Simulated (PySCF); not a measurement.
Run report: Si3H7ClO, geometry relaxation

Si3H7ClO, SMILES O[Si]([SiH3])([SiH3])Cl, computed with PBE0-D3(BJ)/def2-SVP geometry optimisation, gas phase (PySCF 2.14.0).

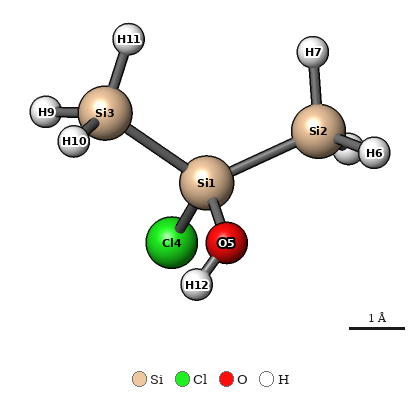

The structure as given in the input (ball-and-stick view, seen at a tilt; atoms are numbered from 1 in the order of the input). Bond lengths as drawn: Cl–Si 2.06 Å, H–O 0.97 Å, H–Si 1.45 to 1.47 Å, O–Si 1.63 Å and Si–Si 2.30 to 2.38 Å.

Input:
```
{"job": {"xc": "PBE0", "basis": "def2-SVP", "d3": "d3bj", "grid": 2, "kind": "geom", "shake": 0.01}, "charge": 0, "multiplicity": 1}
Si     0.123462    -0.052840     0.562133
Si     1.605814    -1.193219    -0.776202
Si    -1.936342     0.802645    -0.263809
Cl    -0.330320    -1.146933     2.246114
O      1.039984     1.189419     1.092836
H      2.844259    -0.441456    -1.029876
H      1.000233    -1.441634    -2.080777
H      2.019568    -2.489549    -0.241040
H     -3.101421     0.167526     0.339803
H     -2.081046     2.244534    -0.010673
H     -1.986787     0.607534    -1.698441
H      0.841086     1.726387     1.876933
```

The first line tells a small driver script what to run in PySCF; the rest is the geometry in Å.

Hardware: 1 CPU thread, shared host.

Command:
```bash
OMP_NUM_THREADS=1 python <driver script> task.json out
```

What the program printed:
```
step   0  E = -1407.11195167  max force = 0.024612
step   1  E = -1407.12024316  max force = 0.003765
step   2  E = -1407.12051171  max force = 0.001505
step   3  E = -1407.12075754  max force = 0.002359
step   4  E = -1407.12094538  max force = 0.002538
step   5  E = -1407.12127656  max force = 0.002574
step   6  E = -1407.12158453  max force = 0.002207
step   7  E = -1407.12201197  max force = 0.002810
step   8  E = -1407.12240076  max force = 0.003356
step   9  E = -1407.12294896  max force = 0.003403
step  10  E = -1407.12362894  max force = 0.004065
step  11  E = -1407.12416679  max force = 0.003025
step  12  E = -1407.12439605  max force = 0.001577
step  13  E = -1407.12452604  max force = 0.001203
step  14  E = -1407.12459433  max force = 0.001292
step  15  E = -1407.12465494  max force = 0.001251
step  16  E = -1407.12469127  max force = 0.000753
step  17  E = -1407.12472579  max force = 0.000789
step  18  E = -1407.12475973  max force = 0.001229
step  19  E = -1407.12478992  max force = 0.001063
step  20  E = -1407.12480608  max force = 0.000610
step  21  E = -1407.12481093  max force = 0.000199
optimisation converged
```

Trajectory as extended XYZ (Å, eV, eV/Å), 18 of the 22 frames kept, from step=0 to step=21:
```
12
Properties=species:S:1:pos:R:3:forces:R:3 step=0 energy=-38289.46649
Si    0.1235   -0.0528    0.5621   -0.7210   0.3554   0.2196
Si    1.6058   -1.1932   -0.7762    0.1753  -0.1409  -0.3509
Si   -1.9363    0.8026   -0.2638    0.5705  -0.1825   0.3183
Cl   -0.3303   -1.1469    2.2461   -0.2774  -0.5837   0.4216
O     1.0400    1.1894    1.0928    0.8226   1.2656   0.5557
H     2.8443   -0.4415   -1.0299    0.2875   0.4440   0.0539
H     1.0002   -1.4416   -2.0808   -0.3671  -0.1476  -0.6630
H     2.0196   -2.4895   -0.2410    0.0197  -0.5527   0.4073
H    -3.1014    0.1675    0.3398   -0.5050  -0.4549   0.3182
H    -2.0810    2.2445   -0.0107    0.1639   0.4949   0.1602
H    -1.9868    0.6075   -1.6984   -0.0682  -0.1281  -0.9675
H     0.8411    1.7264    1.8769   -0.1009  -0.3694  -0.4735
12
Properties=species:S:1:pos:R:3:forces:R:3 step=1 energy=-38289.69211
Si    0.1638    0.0131    0.6300   -0.0283  -0.0126   0.1863
Si    1.5513   -1.2011   -0.8211    0.0423  -0.0403  -0.0121
Si   -1.8728    0.7699   -0.2883   -0.0379   0.0601   0.0912
Cl   -0.3340   -1.1907    2.2809    0.0334   0.1080  -0.1705
O     1.1009    1.2885    1.1538    0.1174  -0.1936  -0.1723
H     2.7833   -0.3910   -1.0551    0.0375  -0.0132  -0.0145
H     0.8817   -1.4522   -2.1326   -0.0580   0.0176  -0.0104
H     1.9014   -2.5166   -0.2092    0.0324  -0.0081   0.0253
H    -3.0389    0.0655    0.3200   -0.0236  -0.0294   0.0272
H    -1.9868    2.2372   -0.0147   -0.0269   0.0080   0.0084
H    -1.9148    0.5653   -1.7650    0.0519  -0.0150  -0.0860
H     0.8037    1.7842    1.9191   -0.1402   0.1184   0.1274
12
Properties=species:S:1:pos:R:3:forces:R:3 step=2 energy=-38289.69942
Si    0.1687    0.0170    0.6311   -0.0271  -0.0198   0.0615
Si    1.5553   -1.2065   -0.8202    0.0101  -0.0138  -0.0089
Si   -1.8715    0.7747   -0.2834   -0.0216   0.0161   0.0202
Cl   -0.3353   -1.1863    2.2712    0.0109   0.0353  -0.0643
O     1.1043    1.2901    1.1568    0.0774  -0.0310   0.0264
H     2.7929   -0.4069   -1.0700    0.0046  -0.0173  -0.0115
H     0.8643   -1.4547   -2.1231   -0.0225   0.0051   0.0090
H     1.9069   -2.5210   -0.2038    0.0139   0.0104   0.0096
H    -3.0350    0.0546    0.3173    0.0074  -0.0089  -0.0030
H    -2.0015    2.2401   -0.0027   -0.0204  -0.0059   0.0052
H    -1.8933    0.5745   -1.7658    0.0225   0.0064  -0.0069
H     0.7831    1.7963    1.9105   -0.0550   0.0232  -0.0374
12
Properties=species:S:1:pos:R:3:forces:R:3 step=4 energy=-38289.71122
Si    0.1896    0.0284    0.6445    0.0190   0.0336  -0.1305
Si    1.5535   -1.2238   -0.8112   -0.0435   0.0199   0.0177
Si   -1.8529    0.7852   -0.2726    0.0404  -0.0332  -0.0547
Cl   -0.3387   -1.1833    2.2550   -0.0250  -0.0772   0.1214
O     1.1265    1.2974    1.1775   -0.0284   0.0674   0.1221
H     2.7965   -0.4588   -1.1337   -0.0267   0.0130  -0.0090
H     0.7939   -1.4852   -2.0743    0.0258  -0.0253   0.0096
H     1.9175   -2.5250   -0.1732   -0.0109   0.0063  -0.0067
H    -3.0008   -0.0073    0.2654    0.0156  -0.0014  -0.0304
H    -2.0569    2.2304    0.0632    0.0017  -0.0062   0.0143
H    -1.8087    0.6459   -1.7647   -0.0279   0.0284   0.0452
H     0.7194    1.8681    1.8417    0.0599  -0.0253  -0.0989
12
Properties=species:S:1:pos:R:3:forces:R:3 step=5 energy=-38289.72023
Si    0.2069    0.0345    0.6630    0.0490   0.0602  -0.1267
Si    1.5407   -1.2429   -0.7955   -0.0409  -0.0031   0.0335
Si   -1.8284    0.7918   -0.2670    0.0502  -0.0263  -0.0575
Cl   -0.3424   -1.1857    2.2593   -0.0243  -0.0643   0.1324
O     1.1476    1.3018    1.1993   -0.1116   0.0581   0.0464
H     2.7683   -0.4941   -1.2016   -0.0327   0.0354  -0.0053
H     0.7240   -1.5460   -2.0130    0.0318  -0.0344   0.0003
H     1.9351   -2.5208   -0.1299   -0.0099  -0.0021  -0.0111
H    -2.9569   -0.0836    0.1723    0.0091  -0.0052  -0.0329
H    -2.1118    2.2001    0.1574    0.0153  -0.0055   0.0272
H    -1.7250    0.7611   -1.7616   -0.0336   0.0277   0.0328
H     0.6810    1.9559    1.7350    0.0975  -0.0404  -0.0391
12
Properties=species:S:1:pos:R:3:forces:R:3 step=6 energy=-38289.72861
Si    0.2160    0.0371    0.6772    0.0473   0.0535  -0.0614
Si    1.5253   -1.2628   -0.7780   -0.0231  -0.0346   0.0356
Si   -1.8086    0.7973   -0.2659    0.0334  -0.0055  -0.0339
Cl   -0.3461   -1.1828    2.2741   -0.0115  -0.0087   0.0764
O     1.1588    1.3053    1.2114   -0.1135   0.0121  -0.0493
H     2.7218   -0.5099   -1.2606   -0.0260   0.0421  -0.0038
H     0.6700   -1.6238   -1.9520    0.0203  -0.0307  -0.0033
H     1.9650   -2.5109   -0.0855    0.0019  -0.0042  -0.0083
H    -2.9152   -0.1494    0.0650    0.0012  -0.0114  -0.0278
H    -2.1596    2.1572    0.2554    0.0175  -0.0083   0.0330
H    -1.6608    0.8892   -1.7527   -0.0187   0.0233   0.0077
H     0.6723    2.0254    1.6293    0.0709  -0.0275   0.0350
12
Properties=species:S:1:pos:R:3:forces:R:3 step=7 energy=-38289.74025
Si    0.2205    0.0392    0.6891    0.0178   0.0236   0.0521
Si    1.5022   -1.2953   -0.7508    0.0110  -0.0664   0.0229
Si   -1.7861    0.8064   -0.2709   -0.0180   0.0194   0.0229
Cl   -0.3505   -1.1632    2.3051    0.0049   0.0804  -0.0404
O     1.1644    1.3114    1.2126   -0.0219  -0.0905  -0.1445
H     2.6295   -0.5161   -1.3441   -0.0066   0.0325  -0.0048
H     0.6092   -1.7642   -1.8561   -0.0079  -0.0153   0.0002
H     2.0313   -2.4848   -0.0199    0.0248   0.0026   0.0022
H    -2.8515   -0.2268   -0.1153   -0.0106  -0.0209  -0.0167
H    -2.2279    2.0710    0.4008    0.0073  -0.0141   0.0267
H    -1.5901    1.0952   -1.7241    0.0176   0.0207  -0.0281
H     0.6879    2.0990    1.4912   -0.0184   0.0280   0.1075
12
Properties=species:S:1:pos:R:3:forces:R:3 step=9 energy=-38289.76574
Si    0.2137    0.0435    0.6686   -0.0424  -0.0413   0.1667
Si    1.4768   -1.3594   -0.7132    0.0465  -0.0141  -0.0239
Si   -1.7761    0.8301   -0.2912   -0.0746   0.0026   0.0747
Cl   -0.3588   -1.0734    2.3509   -0.0262   0.0820  -0.1485
O     1.1730    1.3152    1.1500    0.1709  -0.1032  -0.1750
H     2.4271   -0.5151   -1.4987    0.0288  -0.0254  -0.0154
H     0.5639   -2.0580   -1.6701   -0.0451   0.0097   0.0207
H     2.2119   -2.3898    0.0776    0.0428   0.0335   0.0200
H    -2.7583   -0.2839   -0.4378   -0.0113  -0.0159   0.0086
H    -2.3398    1.8790    0.6174   -0.0301  -0.0051  -0.0090
H    -1.5400    1.4455   -1.6316    0.0548   0.0205  -0.0285
H     0.7455    2.1384    1.3959   -0.1141   0.0567   0.1096
12
Properties=species:S:1:pos:R:3:forces:R:3 step=10 energy=-38289.78425
Si    0.2052    0.0474    0.6364   -0.0634  -0.0715   0.1389
Si    1.4782   -1.3879   -0.7019    0.0274   0.0508  -0.0550
Si   -1.7899    0.8452   -0.3027   -0.0417  -0.0063   0.0454
Cl   -0.3737   -1.0096    2.3519   -0.0515   0.0089  -0.0960
O     1.1861    1.3122    1.0799    0.2090   0.0200  -0.1306
H     2.3147   -0.5293   -1.5961    0.0340  -0.0562  -0.0189
H     0.5723   -2.2199   -1.5521   -0.0407   0.0088   0.0266
H     2.3360   -2.2946    0.1162    0.0288   0.0411   0.0227
H    -2.7330   -0.2777   -0.5855   -0.0023  -0.0066   0.0197
H    -2.3996    1.7752    0.7000   -0.0406   0.0044  -0.0223
H    -1.5444    1.6025   -1.5683    0.0386   0.0057  -0.0041
H     0.7870    2.1084    1.4400   -0.0978   0.0008   0.0737
12
Properties=species:S:1:pos:R:3:forces:R:3 step=11 energy=-38289.79888
Si    0.1973    0.0562    0.6069   -0.0632  -0.0717   0.0297
Si    1.4862   -1.3965   -0.6985   -0.0161   0.0711  -0.0674
Si   -1.8094    0.8559   -0.3106    0.0121   0.0112   0.0032
Cl   -0.3982   -0.9639    2.3347   -0.0336  -0.0436  -0.0044
O     1.2008    1.3143    1.0150    0.1556   0.1142  -0.0017
H     2.2346   -0.5625   -1.6896    0.0171  -0.0555  -0.0127
H     0.5874   -2.3350   -1.4380   -0.0139  -0.0023   0.0222
H     2.4374   -2.1828    0.1411    0.0072   0.0287   0.0196
H    -2.7217   -0.2676   -0.6820    0.0088  -0.0019   0.0191
H    -2.4588    1.7020    0.7401   -0.0307   0.0066  -0.0246
H    -1.5536    1.7014   -1.5189    0.0044  -0.0155   0.0106
H     0.8370    2.0505    1.5176   -0.0476  -0.0413   0.0063
12
Properties=species:S:1:pos:R:3:forces:R:3 step=12 energy=-38289.80512
Si    0.2004    0.0663    0.6028   -0.0340  -0.0161  -0.0430
Si    1.4861   -1.3912   -0.7011   -0.0291   0.0373  -0.0380
Si   -1.8107    0.8603   -0.3121    0.0284   0.0254  -0.0120
Cl   -0.4085   -0.9609    2.3200   -0.0028  -0.0508   0.0305
O     1.2119    1.3228    1.0077    0.0566   0.0811   0.0612
H     2.2069   -0.5978   -1.7438   -0.0044  -0.0258  -0.0067
H     0.5776   -2.3690   -1.3756    0.0059  -0.0074   0.0173
H     2.4689   -2.1260    0.1492   -0.0007   0.0117   0.0112
H    -2.6962   -0.2718   -0.7206    0.0098  -0.0035   0.0102
H    -2.4989    1.6725    0.7405   -0.0106   0.0040  -0.0173
H    -1.5451    1.7350   -1.4976   -0.0134  -0.0209   0.0056
H     0.8465    2.0319    1.5482   -0.0056  -0.0350  -0.0190
12
Properties=species:S:1:pos:R:3:forces:R:3 step=14 energy=-38289.81051
Si    0.2121    0.0874    0.6087    0.0229   0.0593  -0.0375
Si    1.4748   -1.3731   -0.7109    0.0029  -0.0193   0.0233
Si   -1.7995    0.8649   -0.3185    0.0063   0.0154  -0.0078
Cl   -0.3960   -0.9886    2.2985    0.0165  -0.0132   0.0075
O     1.2245    1.3398    1.0421   -0.0664  -0.0478   0.0369
H     2.1615   -0.6383   -1.8156   -0.0172   0.0145  -0.0091
H     0.5496   -2.3893   -1.2994    0.0060  -0.0066   0.0050
H     2.4883   -2.0584    0.1459    0.0036  -0.0006  -0.0078
H    -2.6440   -0.2942   -0.7377    0.0011  -0.0060   0.0014
H    -2.5395    1.6646    0.7073    0.0081   0.0041   0.0028
H    -1.5318    1.7354   -1.5054   -0.0060  -0.0089  -0.0078
H     0.8389    2.0219    1.6029    0.0221   0.0089  -0.0067
12
Properties=species:S:1:pos:R:3:forces:R:3 step=15 energy=-38289.81216
Si    0.2153    0.0971    0.6101    0.0284   0.0391   0.0020
Si    1.4686   -1.3654   -0.7140    0.0195  -0.0183   0.0238
Si   -1.7949    0.8672   -0.3246   -0.0105  -0.0003   0.0000
Cl   -0.3838   -1.0030    2.2899    0.0052   0.0095  -0.0135
O     1.2251    1.3446    1.0625   -0.0568  -0.0643   0.0058
H     2.1143   -0.6478   -1.8542   -0.0114   0.0133  -0.0087
H     0.5452   -2.4102   -1.2525   -0.0022  -0.0027   0.0009
H     2.5126   -2.0162    0.1331    0.0089   0.0021  -0.0114
H    -2.6217   -0.3048   -0.7439   -0.0054  -0.0027   0.0031
H    -2.5514    1.6639    0.6909    0.0079   0.0044   0.0056
H    -1.5306    1.7313   -1.5163    0.0048  -0.0010  -0.0086
H     0.8403    2.0154    1.6368    0.0117   0.0209   0.0010
12
Properties=species:S:1:pos:R:3:forces:R:3 step=16 energy=-38289.81315
Si    0.2156    0.1005    0.6111    0.0176   0.0008   0.0233
Si    1.4669   -1.3615   -0.7153    0.0197  -0.0046   0.0104
Si   -1.7936    0.8677   -0.3279   -0.0136  -0.0098   0.0021
Cl   -0.3777   -1.0115    2.2858   -0.0072   0.0160  -0.0193
O     1.2224    1.3443    1.0751   -0.0213  -0.0387  -0.0077
H     2.0739   -0.6495   -1.8803   -0.0051   0.0061  -0.0057
H     0.5491   -2.4284   -1.2186   -0.0051  -0.0004   0.0006
H     2.5391   -1.9840    0.1173    0.0100   0.0054  -0.0093
H    -2.6147   -0.3095   -0.7443   -0.0085   0.0012   0.0052
H    -2.5537    1.6663    0.6834    0.0054   0.0041   0.0040
H    -1.5298    1.7260   -1.5238    0.0078   0.0020  -0.0052
H     0.8414    2.0118    1.6553    0.0002   0.0179   0.0017
12
Properties=species:S:1:pos:R:3:forces:R:3 step=17 energy=-38289.81409
Si    0.2142    0.0991    0.6127   -0.0013  -0.0405   0.0283
Si    1.4691   -1.3571   -0.7173    0.0087   0.0125  -0.0067
Si   -1.7945    0.8659   -0.3285   -0.0057  -0.0143   0.0006
Cl   -0.3762   -1.0205    2.2833   -0.0167   0.0134  -0.0155
O     1.2168    1.3404    1.0856    0.0211   0.0055  -0.0091
H     2.0363   -0.6441   -1.9022    0.0004  -0.0017  -0.0015
H     0.5598   -2.4443   -1.1923   -0.0035   0.0000   0.0018
H     2.5705   -1.9527    0.0964    0.0080   0.0075  -0.0040
H    -2.6220   -0.3118   -0.7310   -0.0082   0.0051   0.0066
H    -2.5462    1.6786    0.6777    0.0020   0.0036   0.0013
H    -1.5288    1.7102   -1.5343    0.0050   0.0019   0.0005
H     0.8397    2.0084    1.6677   -0.0100   0.0072  -0.0023
12
Properties=species:S:1:pos:R:3:forces:R:3 step=19 energy=-38289.81584
Si    0.2095    0.0827    0.6185   -0.0274  -0.0546   0.0037
Si    1.4822   -1.3454   -0.7260   -0.0141   0.0183  -0.0196
Si   -1.7986    0.8561   -0.3202    0.0136  -0.0026  -0.0051
Cl   -0.3855   -1.0439    2.2808   -0.0094  -0.0026   0.0044
O     1.2021    1.3271    1.0991    0.0541   0.0527   0.0036
H     1.9715   -0.6230   -1.9402    0.0027  -0.0043   0.0037
H     0.5999   -2.4733   -1.1554    0.0064  -0.0023   0.0024
H     2.6409   -1.8826    0.0472   -0.0005   0.0043   0.0062
H    -2.6643   -0.3089   -0.6759   -0.0016   0.0042   0.0035
H    -2.5110    1.7171    0.6749   -0.0022   0.0009  -0.0012
H    -1.5274    1.6614   -1.5519   -0.0067  -0.0023   0.0065
H     0.8196    2.0046    1.6667   -0.0148  -0.0115  -0.0081
12
Properties=species:S:1:pos:R:3:forces:R:3 step=20 energy=-38289.81628
Si    0.2078    0.0744    0.6200   -0.0215  -0.0239  -0.0067
Si    1.4877   -1.3406   -0.7306   -0.0106   0.0063  -0.0105
Si   -1.8006    0.8517   -0.3145    0.0108   0.0043  -0.0031
Cl   -0.3888   -1.0526    2.2808    0.0011  -0.0046   0.0070
O     1.1977    1.3231    1.0987    0.0314   0.0311   0.0049
H     1.9558   -0.6151   -1.9510    0.0003  -0.0004   0.0021
H     0.6196   -2.4838   -1.1481    0.0069  -0.0024   0.0008
H     2.6622   -1.8560    0.0338   -0.0022   0.0012   0.0059
H    -2.6815   -0.3063   -0.6541    0.0007   0.0003   0.0011
H    -2.4976    1.7281    0.6784   -0.0017  -0.0006  -0.0005
H    -1.5309    1.6459   -1.5536   -0.0065  -0.0031   0.0041
H     0.8073    2.0032    1.6581   -0.0086  -0.0082  -0.0051
12
Properties=species:S:1:pos:R:3:forces:R:3 step=21 energy=-38289.81641
Si    0.2069    0.0705    0.6195   -0.0102  -0.0003  -0.0073
Si    1.4905   -1.3382   -0.7336   -0.0028  -0.0018  -0.0014
Si   -1.8024    0.8495   -0.3110    0.0031   0.0047   0.0008
Cl   -0.3871   -1.0563    2.2813    0.0059  -0.0020   0.0032
O     1.1959    1.3226    1.0954    0.0076   0.0060   0.0023
H     1.9533   -0.6104   -1.9544   -0.0009   0.0019  -0.0003
H     0.6312   -2.4886   -1.1489    0.0035  -0.0017  -0.0005
H     2.6689   -1.8439    0.0315   -0.0014   0.0000   0.0032
H    -2.6895   -0.3059   -0.6431    0.0012  -0.0020   0.0003
H    -2.4925    1.7315    0.6819   -0.0008  -0.0012   0.0004
H    -1.5366    1.6397   -1.5533   -0.0027  -0.0024   0.0010
H     0.8003    2.0016    1.6523   -0.0025  -0.0013  -0.0017
```

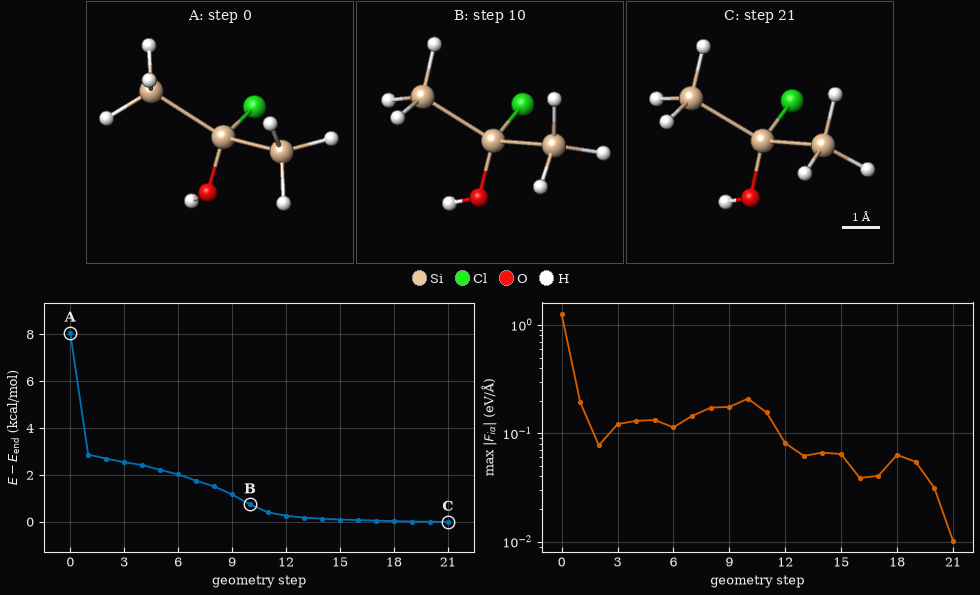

Frames of the relaxation (ball-and-stick view, seen at a tilt) above the curves, on which the letters mark them (steps are counted from 0).

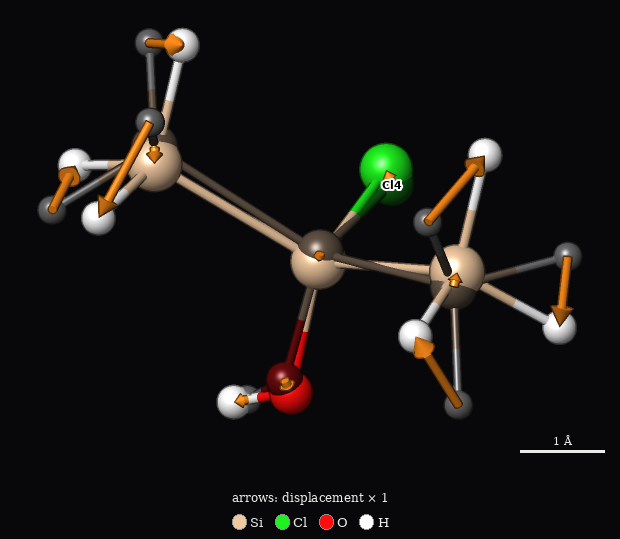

Start (faint) and end (solid) with the displacements as orange arrows, at true length (ball-and-stick view, seen at a tilt). The two geometries are laid on each other by the best rigid fit. After 21 geometry steps the energy has fallen by 8.07 kcal/mol. The largest force component goes from 1.3 to 0.01 eV/Å. The largest move after the best rigid fit is that of H7, 1.32 Å. Largest moves by element: H 1.32 Å, Si 0.21 Å, O 0.20 Å, Cl 0.18 Å. Among the contacts that change: Si3–H11 1.449 → 1.496 Å, Si1–Si2 2.300 → 2.337 Å, Si2–H7 1.460 → 1.495 Å, Si1–Cl4 2.059 → 2.094 Å. Among the angles that change: Si1–O5–H12 124.6° → 116.8°, Si2–Si1–Si3 122.3° → 116.1°, Si2–Si1–O5 101.8° → 107.0°. (Atoms are counted from 1 in the order of the input.)

Summary:

```tsv
quantity	value
outcome	converged
total energy	−1407.124811 hartree
dipole moment	1.43 D
point group	C1
wall time	3 min
peak memory	0.63 GiB
```

Hardware used: one thread of Arm Neoverse V1. The machine was shared with other jobs.
